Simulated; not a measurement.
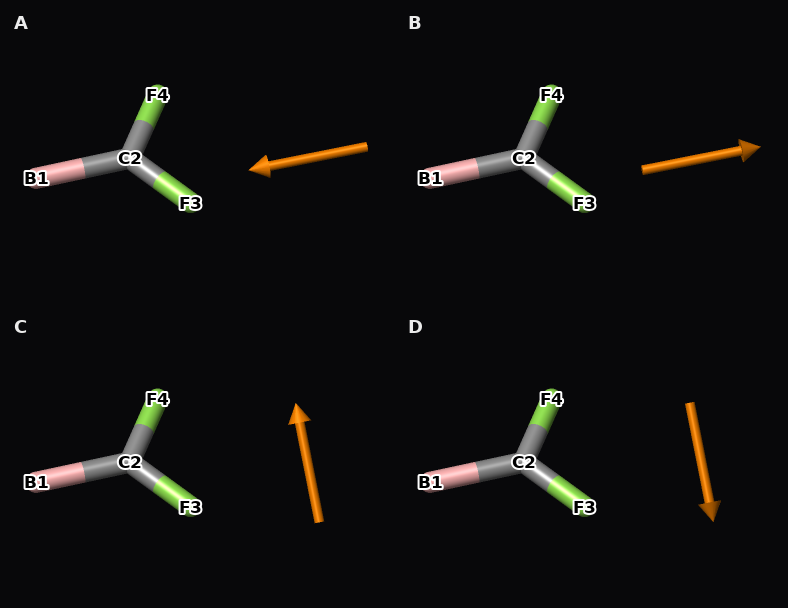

The same molecule four times, each with an arrow. Charge 0, doublet. Computed geometry: PBE0-D4/def2-TZVP optimisation. No frequency run is at hand to confirm it as a minimum. Properties computed with UKS PBE0-D4/def2-TZVP.

> Which arrow points along the dipole moment, from the negative to the positive end?

B. The dipole moment is 1.85 D; it points from the side of B1 to the side of F3, F4 (the outermost atoms at the two ends).

The determinant isn't a pure spin state (⟨S²⟩ up to 1.05).

Timing: the PBE0-D4/def2-TZVP run behind this (4 atoms in its input) took 32 s of wall time on 2 threads of Arm Neoverse V2. The host was shared, so the time is rough. The program was a development build.
